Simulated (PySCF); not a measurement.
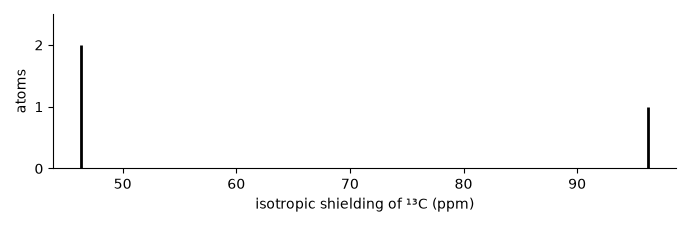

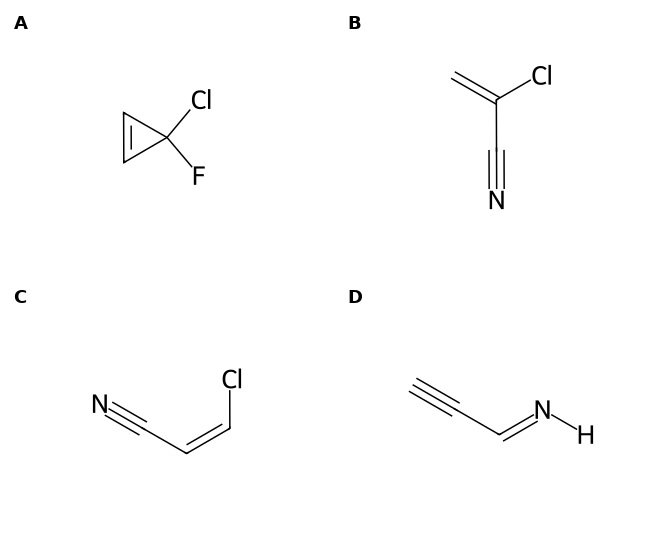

The sticks are computed shieldings of one of the molecules, for one fixed geometry (GFN2-xTB) with near-equal lines merged to their mean. Low shielding means a high chemical shift. Method: GIAO PBE0/pcSseg-1 NMR shielding, non-relativistic, gas phase (PySCF 2.14.0).

> Match the spectrum to a structure.

A, `FC1(Cl)C=C1`. Its 3 C atoms give lines at 46.4 (2 atoms), 96.2 ppm.

Run times: 4 timed runs behind this (PBE0/pcSseg-1 NMR shielding; inputs of 7 atoms) took 3.5 to 6.1 s of wall time each, on one thread (processor not recorded).
